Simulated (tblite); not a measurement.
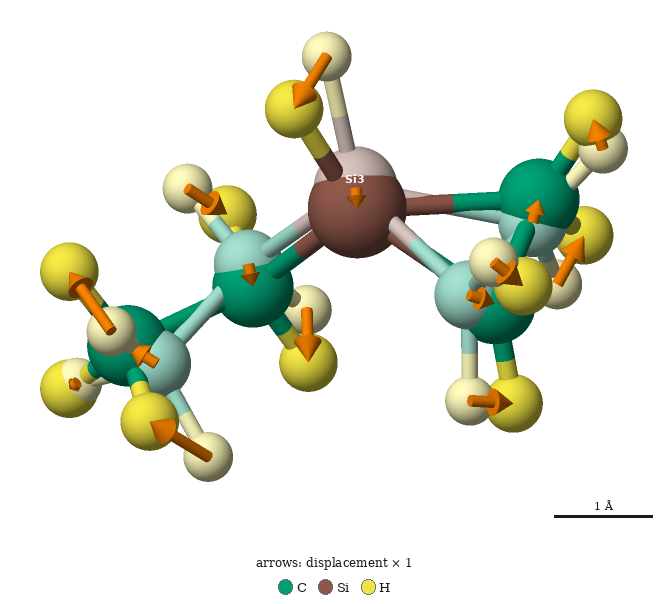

This is a relaxation of C4H10Si. The starting structure is drawn faded, the final one solid; orange arrows show the displacements, at their true length. The two geometries are superimposed by the best rigid fit.

Style: ball-and-stick. Shown from a free direction.

Computed with GFN2-xTB geometry optimisation, gas phase in tblite 0.8.0. 

> Which element moves most?

Hydrogen: up to 0.90 Å, against 0.35 Å for carbon.

> What happened in the run?

The largest moves after the best rigid fit, 0.90 Å, are those of H atoms. Largest moves by element: H 0.90 Å, C 0.35 Å, Si 0.21 Å. Some distances before and after: C–H 1.131 → 1.081 Å, C–Si 1.853 → 1.883 Å, C–H 1.118 → 1.092 Å, C–Si 1.871 → 1.896 Å. Among the angles between lasting bonds that change: H–C–H 118.9° → 111.2°, Si–C–H 114.7° → 120.9°, C–Si–C 114.5° → 119.5°. Among other motions, torsion angles change about C–Si by about 40°. The energy falls by 38.0 kJ/mol in 125 geometry steps.
